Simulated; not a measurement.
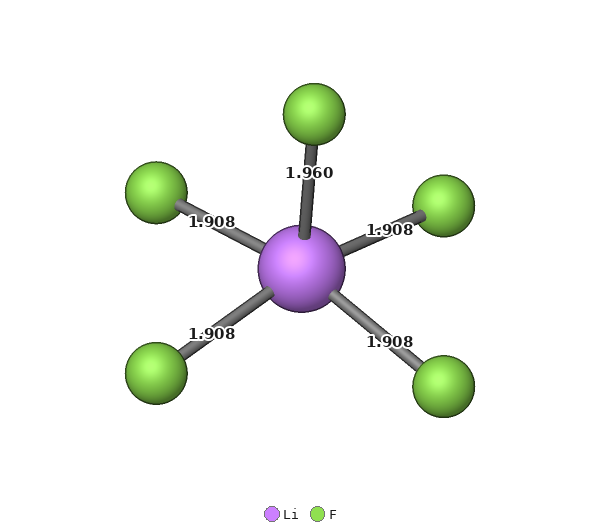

The surroundings of site Li1 (at 0.500, 0.500, 0.191) in LiBeF₃ in space group Amm2, with bond lengths in Å.

Source of the atomic positions: the end point of a relaxation at fixed volume with the program, DFT PBE, scalar-relativistic, plane waves, PAW; the starting structure was generated, so it need not be a known form of this composition.

```xyz
10
Lattice="2.7402 0.0000 0.0000 0.0000 5.1786 0.0000 0.0000 0.0000 7.8270" Properties=species:S:1:pos:R:3 pbc="T T T"
Li    1.3701    2.5893    1.4923
Be    0.0000    2.5893    4.3394
F     1.3701    2.5893    3.4521
F     0.0000    3.8910    1.2265
F     0.0000    1.2876    1.2265
Li    1.3701    0.0000    5.4058
Be    0.0000    0.0000    0.4259
F     1.3701    0.0000    7.3656
F     0.0000    1.3017    5.1399
F     0.0000    3.8770    5.1399
```

Bond valence s = exp((R0 − d)/b), R0 fitted to published crystal structures with b = 0.37 Å; R0 in Å: Li+–F 1.348.

Question: Calculate the bond-valence sum of Li1 from the bonds drawn.

Answer: 4 × 0.220 + 1 × 0.191 = 1.07 v.u., against a formal valence of 1: a close match.

Further R0 (Å): Be2+–F 1.279.

Question: And over the whole structure?

Answer:
```csv
site,"x, y, z",formal valence,bond-valence sum,difference
Li1,"0.500, 0.500, 0.191",+1,1.10,0.10
Be1,"0.000, 0.500, 0.554",+2,1.86,-0.14
F1,"0.500, 0.500, 0.441",−1,0.99,-0.01
F2,"0.000, 0.751, 0.157",−1,0.99,-0.01
```

These sums include all anions within 5 Å. The global instability index (root mean square of the differences over all atoms) is 0.08 v.u.: little strain. Cells relaxed with PBE tend to have slightly long bonds, which would lower such sums; a cell held at other lengths needn't follow.

Cost: the PBE fixed-volume relaxation behind this (5 atoms in its input) took 13 s of wall time on one thread of AMD EPYC 9R45 (Zen 5), with a peak memory of 0.42 GiB. The command was `dft run input.yaml --threads 1 --pin off --max-ram 2048MiB --backend cpu --events-out ev --progress --plain --runs-dir out`. The host was shared, and the program was a development build.
